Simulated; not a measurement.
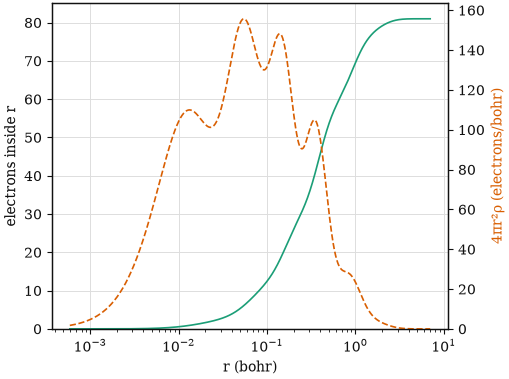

The astatine ion At⁴⁺; electrons: [Xe] 4f14 5d10 6s2 6p1. All numbers are computed, not measured: non-relativistic Kohn-Sham, SCAN, spin-unpolarised, spherical densities, point nucleus (the in-house radial solver).

```
Z 85
configuration [Hg] 6p1
relativity non-relativistic
functional scan,scan
spin unpolarised
nucleus point
```

The plot shows the number of electrons inside radius r (solid) and the radial density 4πr²ρ (dashed).

**Describe it and give its main numbers.**

The count levels off at 81 electrons. Half of them lie within 0.348 bohr, 90 % within 1.17 bohr and 99 % within 2.47 bohr. The radial density has minima at 0.0230, 0.0925 and 0.247 bohr, where the count stands at 1.9, 11.4 and 30.6; these part the shells that the density resolves.

The run behind this took 0.16 s of wall time on one thread (processor not recorded).
